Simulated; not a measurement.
# RbAs2Rh2: one candidate structure, part 2 of 4

Aim: relax RbAs2Rh2 from this start, NaSn2As2 type (R-3m, No. 166), and see where it ends.

DFT PBE, scalar-relativistic, plane waves, PAW. Earlier steps stand in the parts before.

## (3) Coarse relaxation

input.yaml, as its differences from that of step 2:

```diff
@@ -24 +24,6 @@
   eigenvalues: true
+relax:
+  adjacent_minimum: "off"
+  f_tol: 0.04
+  max_steps: 70
+  cell: { stress_tol: 0.4 }
```

The run is started by

```sh
dft run input.yaml --threads 1 --pin off --max-ram 2560MiB --backend cpu --events-out ev --progress --plain --runs-dir out
```

The log of the run:

```text
Warning: RAYON_NUM_THREADS=1 ignored (pool sized by the plan → 1); use --threads N
basis.fft_grid_basis auto: the FFT boxes are laid along the combinations [[1, 0, -1], [0, 1, -1], [0, 0, 1]] of the cell's own vectors, 3.902, 3.902 and 9.234 Å long. The dense box has 27×27×64 points. Along the cell's own vectors, as sized, it would have 64×64×64, 5.62 times as many. Of the 12 symmetry operations that the crystal satisfies within crystal.symmetry.tolerance (time reversal apart; of a slab, those that keep its plane) the dense box along the cell's own vectors carries 12, and the one as laid loses 8 of those. basis.fft_grid_basis: typed keeps the cell's own vectors: state it where this run's energies or levels are differenced outside the engine with another run's, or held beside a run that keeps those vectors.
Engine: dft, x86_64-unknown-linux-gnu
Pseudopotentials: kind: paw
Pseudopotential: Rb, paw, valence charge 9, recommended cutoff 420 eV (normal), Rb.paw
Pseudopotential: As, paw, valence charge 15, recommended cutoff 420 eV (normal), As.paw
Pseudopotential: Rh, paw, valence charge 17, recommended cutoff 420 eV (normal), Rh.paw
Functional definition: PBE
  parameter kappa = 0.804
  parameter beta = 0.06672455060314922
  exchange = pbe_x(kappa = kappa, mu = beta*pi^2/3)
  correlation = pbe_c(beta = beta)
Crystal: 5 atoms, lattice volume = 118.062 Å³
Basis set: ecut = 420 eV, 2315 PW (Γ), FFT grids on a1−a3, a2−a3, a3, exchange–correlation on 54×54×128 points (8 copies of the dense FFT grid, shifted against one another)
Bands: 44, of which v1, the nominal top of the filled ones, is band 37 counted from 1 (36 counted from 0)
Symmetry: 12 space group operations
Space group: R-3m (ITA 166), of the structure as read, at distance tolerance 4.9e-5 Å
k-points: 32 of 216
Non-local potential: Rb, projectors of the file, l = 0: 3, l = 1: 2, l = 2: 2
Non-local potential: As, projectors of the file, l = 0: 2, l = 1: 2, l = 2: 3, l = 3: 1
Non-local potential: Rh, projectors of the file, l = 0: 3, l = 1: 2, l = 2: 2, l = 3: 1
PAW form: soft (Blöchl's): semilocal exchange-correlation on the pseudo side does not see the compensation charge
PAW one-centre angular grid: Rb, 110 points (default); XC on 64 Gauss nodes
PAW one-centre angular grid: As, 590 points (default); XC on 64 Gauss nodes
PAW one-centre angular grid: Rh, 590 points (default); XC on 64 Gauss nodes
Initial density: superposition of atomic densities (neutral atoms: chi_scale 0, normalization atom), corrected by the library's trained network
Initial wavefunctions: pseudopotential atomic-orbital guess
Functional: x = pbe(κ = 0.804, μ = 0.2195149727645171), c = pbe(β = 0.06672455060314922)
SCF iter   1: F=—  HF=-25783.442622 eV  |F-HF|=—  |Δ(HF+E_count)|=         —  Δρ=4.79e-3  dr2=1.63e-2  ethr=1.77e-3  ⟨swp⟩=6.2  Hψ=5303  notcnv=0
preconditioner: auto → Kerker (q_TF=auto, 2.518 Å⁻¹)  [metal: Δε(μ)=0.060 eV  Ē_g=7.282 eV  σ=0.100 eV  W_gap=0.31  n_scr=36 (ndim 8)  ℏωp=20.2 eV  f_vac=0.004  D(μ)=2.24/eV (n_scr^D=4)]
SCF iter   2: F=—  HF=-25783.444261 eV  |F-HF|=—  |Δ(HF+E_count)|=   1.64e-3  Δρ=2.43e-3  dr2=6.24e-3  ethr=2.24e-5  ⟨swp⟩=1.9  Hψ=1747  notcnv=0
SCF iter   3: F=—  HF=-25783.444198 eV  |F-HF|=—  |Δ(HF+E_count)|=   6.24e-5  Δρ=5.63e-4  dr2=4.57e-4  ethr=8.55e-6  ⟨swp⟩=2.0  Hψ=1674  notcnv=0
SCF iter   4: F=—  HF=-25783.444210 eV  |F-HF|=—  |Δ(HF+E_count)|=   1.20e-5  Δρ=2.25e-4  dr2=1.30e-4  ethr=6.26e-7  ⟨swp⟩=3.0  Hψ=2507  notcnv=0
SCF iter   5: F=—  HF=-25783.444209 eV  |F-HF|=—  |Δ(HF+E_count)|=   1.01e-6  Δρ=8.39e-5  dr2=2.18e-5  ethr=1.79e-7  ⟨swp⟩=2.0  Hψ=2228  notcnv=0
SCF iter   6: F=—  HF=-25783.444204 eV  |F-HF|=—  |Δ(HF+E_count)|=   5.38e-6  Δρ=3.89e-5  dr2=8.73e-6  ethr=2.99e-8  ⟨swp⟩=2.0  Hψ=2147  notcnv=0
SCF iter   7: F=—  HF=-25783.444203 eV  |F-HF|=—  |Δ(HF+E_count)|=   5.16e-7  Δρ=1.83e-5  dr2=2.40e-6  ethr=1.20e-8  ⟨swp⟩=2.0  Hψ=1900  notcnv=0
SCF iter   8: F=—  HF=-25783.444203 eV  |F-HF|=—  |Δ(HF+E_count)|=   1.77e-8  Δρ=7.23e-6  dr2=3.17e-7  ethr=3.29e-9  ⟨swp⟩=2.0  Hψ=1630  notcnv=0
SCF iter   9: F=-25783.444203 eV  HF=-25783.444203 eV  |F-HF|=2.01e-8  |Δ(HF+E_count)|=   2.42e-8  Δρ=3.36e-6  dr2=2.94e-8  ethr=1.37e-10  ⟨swp⟩=8.1  Hψ=5338  notcnv=0
SCF 1 converged in 9 iterations: F = -25783.444203 eV  dr2 = 2.94e-8
relax step   1: F+E_penalty+E_count = -25783.44420327 eV  Δ(F+E_penalty+E_count) = +0.000e0 eV  max|allowed force component| = 2.726e0 eV/Å  Δτ_max = 0.0000 Å  P = -6.889 GPa  Ω = 118.062 Å³  (9 SCF iters, dr2 threshold 1.00e-7 eV, accepted)
Crystal: 5 atoms, lattice volume = 113.339 Å³
Basis set: ecut = 420 eV, 2225 PW (Γ), FFT grids on a1−a3, a2−a3, a3, exchange–correlation on 54×54×128 points (8 copies of the dense FFT grid, shifted against one another)
Initial density: handed on by an earlier stage of this run
Initial wavefunctions: those handed on with the density
iter 1 solved again at ethr=8.84e-4 eV; its pass at ethr=3.10e-3 eV (dr2=6.45e-1 eV) is discarded
SCF iter   1: F=—  HF=-25784.696210 eV  |F-HF|=—  |Δ(HF+E_count)|=         —  Δρ=2.70e-2  dr2=6.61e-1  ethr=8.84e-4  ⟨swp⟩=1.0  Hψ=6420  notcnv=0
preconditioner: auto → Kerker (q_TF=auto, 2.535 Å⁻¹)  [metal: Δε(μ)=0.061 eV  Ē_g=7.695 eV  σ=0.100 eV  W_gap=0.32  n_scr=36 (ndim 8)  ℏωp=20.6 eV  f_vac=0.004  D(μ)=3.78/eV (n_scr^D=30)]
SCF iter   2: F=—  HF=-25784.608300 eV  |F-HF|=—  |Δ(HF+E_count)|=   8.79e-2  Δρ=1.29e-2  dr2=1.65e-1  ethr=8.84e-4  ⟨swp⟩=2.0  Hψ=1615  notcnv=0
SCF iter   3: F=—  HF=-25784.589169 eV  |F-HF|=—  |Δ(HF+E_count)|=   1.91e-2  Δρ=3.02e-3  dr2=7.19e-3  ethr=2.26e-4  ⟨swp⟩=2.0  Hψ=1950  notcnv=0
SCF iter   4: F=—  HF=-25784.589043 eV  |F-HF|=—  |Δ(HF+E_count)|=   1.26e-4  Δρ=6.90e-4  dr2=1.83e-3  ethr=9.84e-6  ⟨swp⟩=2.1  Hψ=2315  notcnv=0
SCF iter   5: F=—  HF=-25784.588449 eV  |F-HF|=—  |Δ(HF+E_count)|=   5.94e-4  Δρ=5.63e-4  dr2=7.08e-4  ethr=2.51e-6  ⟨swp⟩=2.0  Hψ=1935  notcnv=0
SCF iter   6: F=—  HF=-25784.588408 eV  |F-HF|=—  |Δ(HF+E_count)|=   4.08e-5  Δρ=2.10e-4  dr2=2.00e-4  ethr=9.69e-7  ⟨swp⟩=2.6  Hψ=2351  notcnv=0
SCF iter   7: F=—  HF=-25784.588377 eV  |F-HF|=—  |Δ(HF+E_count)|=   3.12e-5  Δρ=9.95e-5  dr2=1.19e-5  ethr=2.74e-7  ⟨swp⟩=2.4  Hψ=2248  notcnv=0
SCF iter   8: F=—  HF=-25784.588377 eV  |F-HF|=—  |Δ(HF+E_count)|=   5.03e-8  Δρ=4.18e-5  dr2=1.68e-6  ethr=1.63e-8  ⟨swp⟩=2.5  Hψ=2079  notcnv=0
SCF iter   9: F=-25784.588377 eV  HF=-25784.588377 eV  |F-HF|=1.53e-7  |Δ(HF+E_count)|=   1.55e-7  Δρ=1.15e-5  dr2=3.09e-7  ethr=6.85e-10  ⟨swp⟩=6.2  Hψ=5393  notcnv=0
SCF 2 converged in 9 iterations: F = -25784.588377 eV  dr2 = 3.09e-7
relax step   2: F+E_penalty+E_count = -25784.58837712 eV  Δ(F+E_penalty+E_count) = -1.144e0 eV  max|allowed force component| = 1.040e0 eV/Å  Δτ_max = 0.1948 Å  P = -0.015 GPa  Ω = 113.339 Å³  energy of the carried Pulay correction = +8.697e-4 eV  (9 SCF iters, dr2 threshold 5.00e-7 eV, accepted)
Crystal: 5 atoms, lattice volume = 115.240 Å³
Basis set: ecut = 420 eV, 2281 PW (Γ), FFT grids on a1−a3, a2−a3, a3, exchange–correlation on 54×54×128 points (8 copies of the dense FFT grid, shifted against one another)
iter 1 solved again at ethr=4.92e-4 eV; its pass at ethr=3.10e-3 eV (dr2=3.59e-1 eV) is discarded
SCF iter   1: F=—  HF=-25785.088760 eV  |F-HF|=—  |Δ(HF+E_count)|=         —  Δρ=2.33e-2  dr2=3.66e-1  ethr=4.92e-4  ⟨swp⟩=1.0  Hψ=7547  notcnv=0
preconditioner: auto → LDOS  [metal: Δε(μ)=0.007 eV  Ē_g=7.810 eV  σ=0.100 eV  W_gap=0.04  n_scr=36 (ndim 8)  ℏωp=20.5 eV  f_vac=0.012  D(μ)=5.69/eV (n_scr^D=50)  β→1.0]
SCF iter   2: F=—  HF=-25785.103707 eV  |F-HF|=—  |Δ(HF+E_count)|=   1.49e-2  Δρ=1.86e-2  dr2=4.22e-1  ethr=4.92e-4  ⟨swp⟩=3.1  Hψ=3036  notcnv=0
SCF iter   3: F=—  HF=-25785.009552 eV  |F-HF|=—  |Δ(HF+E_count)|=   9.42e-2  Δρ=2.27e-3  dr2=2.36e-3  ethr=4.92e-4  ⟨swp⟩=2.0  Hψ=2397  notcnv=0  defer=38
SCF iter   4: F=—  HF=-25785.010579 eV  |F-HF|=—  |Δ(HF+E_count)|=   1.03e-3  Δρ=5.19e-4  dr2=6.94e-4  ethr=3.23e-6  ⟨swp⟩=2.3  Hψ=2494  notcnv=0  defer=38
SCF iter   5: F=—  HF=-25785.010567 eV  |F-HF|=—  |Δ(HF+E_count)|=   1.19e-5  Δρ=1.92e-4  dr2=1.39e-4  ethr=9.51e-7  ⟨swp⟩=2.0  Hψ=2279  notcnv=0  defer=38
SCF iter   6: F=—  HF=-25785.010562 eV  |F-HF|=—  |Δ(HF+E_count)|=   5.30e-6  Δρ=9.58e-5  dr2=2.17e-5  ethr=1.90e-7  ⟨swp⟩=2.7  Hψ=2291  notcnv=0  defer=38
SCF iter   7: F=—  HF=-25785.010561 eV  |F-HF|=—  |Δ(HF+E_count)|=   1.18e-6  Δρ=3.92e-5  dr2=4.75e-6  ethr=2.97e-8  ⟨swp⟩=2.0  Hψ=2240  notcnv=0  defer=38
SCF iter   8: F=-25785.010560 eV  HF=-25785.010560 eV  |F-HF|=4.82e-8  |Δ(HF+E_count)|=   6.29e-7  Δρ=9.75e-6  dr2=1.71e-7  ethr=6.85e-10  ⟨swp⟩=7.8  Hψ=7063  notcnv=0
SCF 3 converged in 8 iterations: F = -25785.010560 eV  dr2 = 1.71e-7
relax step   3: F+E_penalty+E_count = -25785.01055990 eV  Δ(F+E_penalty+E_count) = -4.222e-1 eV  max|allowed force component| = 2.464e-1 eV/Å  Δτ_max = 0.1812 Å  P = +2.825 GPa  Ω = 115.240 Å³  energy of the carried Pulay correction = +5.155e-4 eV  (8 SCF iters, dr2 threshold 5.00e-7 eV, accepted)
[... from here on, the SCF cycles and remarks between the steps are left out ...]
relax step   4: F+E_penalty+E_count = -25785.17015369 eV  Δ(F+E_penalty+E_count) = -1.596e-1 eV  max|allowed force component| = 2.862e-2 eV/Å  Δτ_max = 0.1092 Å  P = +1.049 GPa  Ω = 121.974 Å³  energy of the carried Pulay correction = -6.945e-4 eV  (8 SCF iters, dr2 threshold 5.00e-7 eV, accepted)
relax step   5: F+E_penalty+E_count = -25785.19387602 eV  Δ(F+E_penalty+E_count) = -2.372e-2 eV  max|allowed force component| = 1.629e-1 eV/Å  Δτ_max = 0.0867 Å  P = +0.510 GPa  Ω = 128.022 Å³  energy of the carried Pulay correction = -1.725e-3 eV  (8 SCF iters, dr2 threshold 5.00e-7 eV, accepted)
relax step   6: F+E_penalty+E_count = -25785.19900416 eV  Δ(F+E_penalty+E_count) = -5.128e-3 eV  max|allowed force component| = 3.877e-3 eV/Å  Δτ_max = 0.0345 Å  P = -0.221 GPa  Ω = 127.599 Å³  energy of the carried Pulay correction = -1.654e-3 eV  (6 SCF iters, dr2 threshold 5.00e-7 eV, accepted)
relax step   7: F+E_penalty+E_count = -25785.21393441 eV  Δ(F+E_penalty+E_count) = -1.493e-2 eV  max|allowed force component| = 2.365e-3 eV/Å  Δτ_max = 0.0000 Å  P = +0.007 GPa  Ω = 127.599 Å³  stress off target by 7.07e-1 GPa  SCF on the basis re-selected at this cell (its energy is not comparable with the rows above)  (7 SCF iters)
relax step   8: F+E_penalty+E_count = -25785.22105736 eV  Δ(F+E_penalty+E_count) = -7.123e-3 eV  max|allowed force component| = 4.272e-2 eV/Å  Δτ_max = 0.0174 Å  P = -0.004 GPa  Ω = 128.642 Å³  energy of the carried Pulay correction = -1.629e-4 eV  (7 SCF iters, dr2 threshold 5.00e-7 eV, accepted)
relax step   9: F+E_penalty+E_count = -25785.24787345 eV  Δ(F+E_penalty+E_count) = -2.682e-2 eV  max|allowed force component| = 9.707e-2 eV/Å  Δτ_max = 0.0762 Å  P = -0.104 GPa  Ω = 129.895 Å³  energy of the carried Pulay correction = -2.305e-4 eV  (8 SCF iters, dr2 threshold 5.00e-7 eV, accepted)
relax step  10: F+E_penalty+E_count = -25785.22758071 eV  Δ(F+E_penalty+E_count) = +2.029e-2 eV  max|allowed force component| = 2.915e-1 eV/Å  Δτ_max = 0.0688 Å  P = -1.026 GPa  Ω = 127.456 Å³  energy of the carried Pulay correction = +5.457e-4 eV  (7 SCF iters, dr2 threshold 5.00e-7 eV, rejected (line search))
relax step  11: F+E_penalty+E_count = -25785.26621782 eV  Δ(F+E_penalty+E_count) = -1.834e-2 eV  max|allowed force component| = 1.418e-1 eV/Å  Δτ_max = 0.0470 Å  P = +0.264 GPa  Ω = 125.638 Å³  energy of the carried Pulay correction = +6.851e-4 eV  (9 SCF iters, accepted)
relax step  12: F+E_penalty+E_count = -25785.26649859 eV  Δ(F+E_penalty+E_count) = -2.808e-4 eV  max|allowed force component| = 1.706e-1 eV/Å  Δτ_max = 0.0975 Å  P = -0.292 GPa  Ω = 121.535 Å³  energy of the carried Pulay correction = +1.311e-3 eV  (7 SCF iters, dr2 threshold 5.00e-7 eV, rejected (line search))
relax step  13: F+E_penalty+E_count = -25785.27443034 eV  Δ(F+E_penalty+E_count) = -8.213e-3 eV  max|allowed force component| = 7.182e-2 eV/Å  Δτ_max = 0.0487 Å  P = +0.137 GPa  Ω = 123.873 Å³  energy of the carried Pulay correction = +9.564e-4 eV  (9 SCF iters, accepted)
relax step  14: F+E_penalty+E_count = -25785.27600215 eV  Δ(F+E_penalty+E_count) = -1.572e-3 eV  max|allowed force component| = 7.992e-3 eV/Å  Δτ_max = 0.0179 Å  P = -0.047 GPa  Ω = 123.203 Å³  energy of the carried Pulay correction = +1.041e-3 eV  (6 SCF iters, dr2 threshold 3.22e-7 eV, accepted)
Basis set: ecut = 420 eV, 2357 PW (Γ), FFT grids on a1−a3, a2−a3, a3, exchange–correlation on 50×50×150 points (8 copies of the dense FFT grid, shifted against one another)
iter 1 solved again at ethr=1.06e-6 eV; its pass at ethr=3.10e-3 eV (dr2=7.73e-4 eV) is discarded
SCF iter   1: F=—  HF=-25785.272882 eV  |F-HF|=—  |Δ(HF+E_count)|=         —  Δρ=3.37e-4  dr2=6.88e-6  ethr=1.06e-6  ⟨swp⟩=3.0  Hψ=8481  notcnv=0
preconditioner: auto → LDOS  [metal: Δε(μ)=0.044 eV  Ē_g=7.669 eV  σ=0.100 eV  W_gap=0.24  n_scr=38 (ndim 8)  ℏωp=19.8 eV  f_vac=0.021  D(μ)=4.70/eV (n_scr^D=44)  β→1.0]
SCF iter   2: F=—  HF=-25785.275164 eV  |F-HF|=—  |Δ(HF+E_count)|=   2.28e-3  Δρ=5.32e-5  dr2=3.12e-6  ethr=9.42e-9  ⟨swp⟩=2.2  Hψ=2583  notcnv=0
SCF iter   3: F=—  HF=-25785.275163 eV  |F-HF|=—  |Δ(HF+E_count)|=   1.40e-6  Δρ=1.56e-5  dr2=1.64e-7  ethr=4.28e-9  ⟨swp⟩=2.4  Hψ=2333  notcnv=0
SCF iter   4: F=—  HF=-25785.275166 eV  |F-HF|=—  |Δ(HF+E_count)|=   3.14e-6  Δρ=3.96e-6  dr2=3.15e-8  ethr=2.25e-10  ⟨swp⟩=2.0  Hψ=2343  notcnv=0
SCF iter   5: F=-25785.275166 eV  HF=-25785.275166 eV  |F-HF|=1.46e-8  |Δ(HF+E_count)|=   8.25e-8  Δρ=1.84e-6  dr2=3.03e-9  ethr=4.38e-12  ⟨swp⟩=3.2  Hψ=5694  notcnv=0
SCF 15 converged in 5 iterations: F = -25785.275166 eV  dr2 = 3.03e-9
relax step  15: F+E_penalty+E_count = -25785.27516624 eV  Δ(F+E_penalty+E_count) = +8.359e-4 eV  max|allowed force component| = 7.779e-3 eV/Å  Δτ_max = 0.0000 Å  P = -0.031 GPa  Ω = 123.203 Å³  stress off target by 6.89e-2 GPa  SCF on the basis re-selected at this cell (its energy is not comparable with the rows above)  (5 SCF iters)
basis re-selected at this cell: Δ(F+E_penalty+E_count) = +8.359e-4 eV, ΔP = +0.016 GPa vs the last step (what re-selecting the basis moved, of the pressure what is left beyond the Pulay correction that the steps carried, after the strain that the cell walked since its last selection, with what the two solves' SCF thresholds leave and, on support functions, any second-order correction that the steps lacked; it is no measure of the basis error at this ecutwfc). The dense FFT grid was sized anew with the basis: this SCF ran on 25×25×75 points, the steps before it on 27×27×72, so part of this shift can come from that change (see relax.cell in the input reference). This SCF's stress stands 6.89e-2 GPa from its target on what of the cell is left free (relax.cell.stress_tol is 4.00e-1 GPa) and its largest allowed force component is 7.78e-3 eV/Å (relax.f_tol is 4.00e-2 eV/Å): within both
SCF converged after 5 iterations
Free energy (F): -25785.275166 eV
Harris-Foulkes:  -25785.275166 eV  (|F-HF|=1.46e-8)
Internal energy: -25785.251692 eV  (E = F + TS)
E sigma→0 (E₀):  -25785.263429 eV
Entropy (-TS):   -0.023474 eV (-4.695 meV/atom)
Fermi energy:    9.887993 eV
--- Per-component energies (eV) ---
  E_band       = -1079.505669
  E_kinetic    = 1547.786603
  E_local      = -11398.192414  (includes V_loc(G=0)·N_el)
  E_nonlocal   = -450.048034
  E_hartree    = 5096.259679
  E_xc         = -730.780281
  E_vxc        = -849.619561  (∫ρ·V_xc dr)
  E_paw        = -13466.462779  (= ΣΔE_a)
  E_vpaw       = -121.958346  (= ΣTr[D̂ρ^β])
  E_aug_tail   = 0.001839  (compensation charges beyond the density's cutoff)
  E_ewald      = -6383.816305
  E_smearing   = -0.023474  (= −TS)
  E_closure    = -0.000000  (closes the sum)
  Σ components = -25785.275166   (vs F -25785.275166, Δ=0.00e0)
--- Forces (eV/Å), atoms counted from 1 ---
  atom   1  Rb    -0.00000000    -0.00000000    -0.00000000
  atom   2  As     0.00000000     0.00000000    -0.00422881
  atom   3  As    -0.00000000    -0.00000000     0.00422881
  atom   4  Rh    -0.00000000    -0.00000000     0.00777891
  atom   5  Rh     0.00000000     0.00000000    -0.00777891
  max |Σ_I F_I| component: 1.85e-17 eV/Å
--- Stress (GPa, compression-positive) ---
       -0.011358      -0.000000       0.000000
       -0.000000      -0.011358       0.000000
        0.000000       0.000000      -0.068885
  P = ⅓ Tr σ = -0.0305 GPa (-0.305 kbar)
--- Band table (eV; the first three rows and the last of 32) ---
  k-point 0: bands = ["-67.9906", "-67.9906", "-36.0110", "-36.0110", "-36.0110", "-36.0110", "-35.7896", "-35.7895", "-25.6041", "-25.6041", "-25.6035", "-25.6035", "-25.5812", "-25.5812", "-25.5800", "-25.5800", "-25.5693", "-25.5689", "-18.2717", "-2.3776", "-1.9022", "-1.8540", "-1.8540", "-1.1657", "5.2096", "6.3664", "6.3664", "6.4082", "6.4082", "6.8396", "7.9516", "8.2551", "8.2551", "8.2663", "8.2663", "9.4876", "11.0302", "12.8847", "13.5974", "13.5974", "14.1395", "14.1395", "14.4939", "15.4131"]
  k-point 1: bands = ["-67.9903", "-67.9903", "-36.0160", "-36.0160", "-36.0123", "-36.0123", "-35.7890", "-35.7889", "-25.6046", "-25.6040", "-25.6038", "-25.6032", "-25.5813", "-25.5808", "-25.5802", "-25.5794", "-25.5691", "-25.5687", "-18.2338", "-2.2987", "-2.2011", "-1.9251", "-1.6418", "-0.9766", "5.4978", "6.0927", "6.2014", "6.5011", "6.5648", "7.0241", "7.8794", "8.1156", "8.2340", "8.2616", "8.6213", "9.5427", "11.2799", "11.9837", "12.5990", "13.1109", "13.5258", "13.6873", "14.2594", "14.6310"]
  k-point 2: bands = ["-67.9897", "-67.9897", "-36.0260", "-36.0260", "-36.0148", "-36.0148", "-35.7878", "-35.7877", "-25.6055", "-25.6050", "-25.6033", "-25.6025", "-25.5818", "-25.5806", "-25.5801", "-25.5783", "-25.5686", "-25.5683", "-18.1565", "-2.8126", "-2.1464", "-2.0623", "-1.0400", "-0.5747", "5.4028", "5.6187", "6.6966", "6.7711", "6.8300", "7.2825", "7.9406", "7.9863", "8.3956", "8.4163", "8.9360", "9.1980", "10.4365", "10.7036", "12.0053", "12.1270", "12.7634", "12.8238", "13.4843", "15.3075"]
  k-point 31: bands = ["-67.9906", "-67.9906", "-36.0110", "-36.0110", "-36.0110", "-36.0110", "-35.7896", "-35.7895", "-25.6041", "-25.6041", "-25.6035", "-25.6035", "-25.5812", "-25.5812", "-25.5800", "-25.5800", "-25.5693", "-25.5689", "-18.2717", "-2.4117", "-1.8540", "-1.8540", "-1.8163", "-1.2250", "5.2901", "6.3742", "6.3742", "6.4001", "6.4001", "6.7712", "7.9724", "8.2439", "8.2439", "8.2779", "8.2779", "9.1546", "11.8228", "12.5338", "13.6422", "13.6422", "14.0619", "14.0619", "14.2955", "15.4510"]
--- Relaxed structure (13 steps of the walk, 11 accepted, 2 SCFs on fresh bases) ---
  F+E_penalty+E_count = -25785.27516624 eV   max|allowed force component| = 7.779e-3 eV/Å   (the final SCF, on the basis selected at the relaxed cell)
  cell:  # Å, volume = 123.2026 Å³
    - [1.8228987776664232, 1.0524510999513084, 10.702967983302857]
    - [-1.8228987776664232, 1.0524510999513084, 10.702967983302857]
    - [5.19286070868417e-33, -2.104902200022141, 10.702967983291103]
  atoms:
    - { symbol: Rb, position: [-6.199198494305261e-19, -6.199198494305264e-19, -6.199198493755534e-19] }
    - { symbol: As, position: [0.21103656004674082, 0.21103656004674082, 0.21103656004674073] }
    - { symbol: As, position: [0.7889634399532592, 0.7889634399532592, 0.788963439953259] }
    - { symbol: Rh, position: [0.4221140068177683, 0.4221140068177683, 0.4221140068177682] }
    - { symbol: Rh, position: [0.5778859931822319, 0.5778859931822319, 0.5778859931822317] }
```

Wall time 1.7 min (1 thread of Intel Xeon Platinum 8488C (Sapphire Rapids), shared host); peak memory 0.63 GiB.

The steps of the relaxation:

| step | E - E(step 1) (eV/cell) | largest force component (eV/Å) | pressure (GPa) | volume (Å³) |
| --- | --- | --- | --- | --- |
| 1 | 0.0000 | 2.7262 | -6.89 | 118.06 |
| 2 | -1.1442 | 1.0404 | -0.02 | 113.34 |
| 3 | -1.5664 | 0.2464 | 2.83 | 115.24 |
| 4 | -1.7260 | 0.0286 | 1.05 | 121.97 |
| 5 | -1.7497 | 0.1629 | 0.51 | 128.02 |
| 6 | -1.7548 | 0.0039 | -0.22 | 127.60 |
| 7 | -1.7697 | 0.0024 | 0.01 | 127.60 |
| 8 | -1.7769 | 0.0427 | 0.00 | 128.64 |
| 9 | -1.8037 | 0.0971 | -0.10 | 129.89 |
| 10 | -1.7834 | 0.2915 | -1.03 | 127.46 |
| 11 | -1.8220 | 0.1418 | 0.26 | 125.64 |
| 12 | -1.8223 | 0.1706 | -0.29 | 121.54 |
| 13 | -1.8302 | 0.0718 | 0.14 | 123.87 |
| 14 | -1.8318 | 0.0080 | -0.05 | 123.20 |
| 15 | -1.8310 | 0.0078 | -0.03 | 123.20 |

Step 1 is the start. Steps 7, 15 each repeat the geometry before them on a plane-wave basis chosen anew, so the energy can jump there without any move. Steps 10, 12 were tried and not accepted.

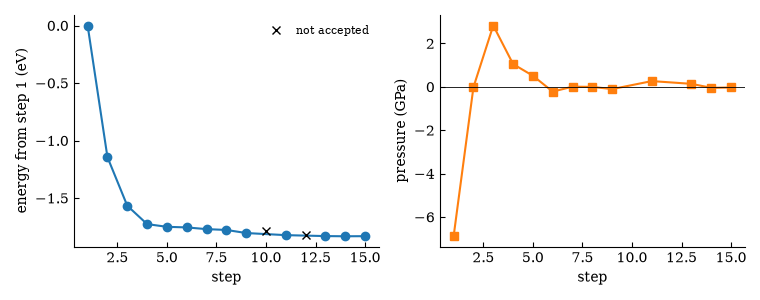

Energy and pressure along the relaxation.

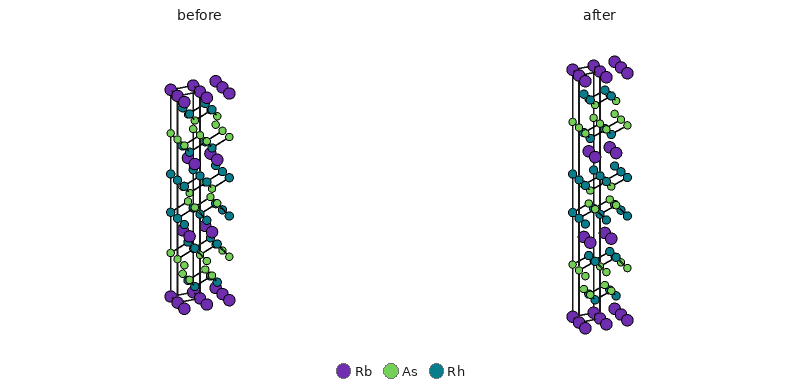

The structure before (left) and after (right) the relaxation, drawn at the same scale.

Lengths and angles in the start's conventional setting:

|  | before | after | change |
| --- | --- | --- | --- |
| a (Å) | 3.902 | 3.646 | -6.6 % |
| b (Å) | 3.902 | 3.646 | -6.6 % |
| c (Å) | 26.864 | 32.109 | +19.5 % |
| volume (Å³/atom) | 23.61 | 24.64 | +4.4 % |
| shortest distance (Å) | 2.609 | 2.364 | -9.4 % |
| space group (0.01 Å) | R-3m | R-3m | same |

The run keeps the 12 symmetry operations of the start, so it could not have lowered the symmetry.

(Part 2 of 4 ends here.)
